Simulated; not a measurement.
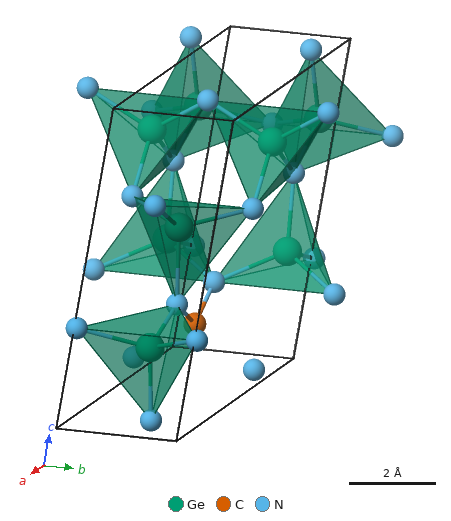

Polyhedral drawing of the structure, looking slightly off an axis. The conventional unit cell is drawn as a box. A few atoms beyond the faces are included.

Ge5CN8, space group Pm (No. 6), a = 7.652 Å, b = 3.023 Å, c = 7.771 Å, α = 90.00°, β = 118.67°, γ = 90.00°. The structure comes from a structure type filled with these elements by a generator (whether the compound takes this form wasn't checked). Earlier steps of the study, as a rule a relaxation of our own, may have changed the cell and positions, so they can lie some per cent off the listed ones. The program was used for an electronic-structure calculation on it.

This one geometry was computed with an electronic-structure code (DFT, plane waves, PAW) at five levels of theory: r2SCAN, PBE with spin-orbit coupling, PBE0, PBE and HSE06. It was relaxed beforehand with r2SCAN.

Which level gives the highest pressure at this volume, and what does that say about its equilibrium volume?

Highest: PBE with spin-orbit coupling (6.4 GPa) and PBE (6.4 GPa), which points to the largest equilibrium volume. Lowest, with the smallest volume: PBE0 (-1.6 GPa) and HSE06 (-1.4 GPa). Levels within 0.5 GPa of each other can't be told apart.

How does the band gap change with the level of theory?

PBE with spin-orbit coupling: a gap of 1.21 eV, indirect; PBE: a gap of 1.21 eV, indirect; r2SCAN: a gap of 1.50 eV, indirect; HSE06: a gap of 2.53 eV, indirect; PBE0: a gap of 3.26 eV, indirect.

Collect the results in a table.

| level | cutoff (eV) | k-mesh of the run's cell | gap (eV) | pressure (GPa) |
| --- | --- | --- | --- | --- |
| r2SCAN | 500 | 4×8×4 | 1.50 | 0.0 |
| PBE with spin-orbit coupling | 420 | 4×8×4 | 1.21 | 6.4 |
| PBE0 | 420 | 2×6×2 | 3.26 | -1.6 |
| PBE | 420 | 4×8×4 | 1.21 | 6.4 |
| HSE06 | 420 | 2×6×2 | 2.53 | -1.4 |

Gaps are taken on the k-mesh, the band path or extra points of each run.

Time and hardware: 5 timed runs behind this (inputs of 14 atoms) took 8.4 to 71 s of wall time each (median 16 s), on one NVIDIA H100 GPU, with 2 threads of AMD EPYC 7R13 (Zen 3). Among them: r2SCAN single point, 8.4 s; PBE band structure, 14 s; HSE06 single point, 66 s; PBE0 single point, 71 s. The times give a sense of scale, and aren't a controlled comparison. The hosts were shared, so the times are rough. The program was a development build.
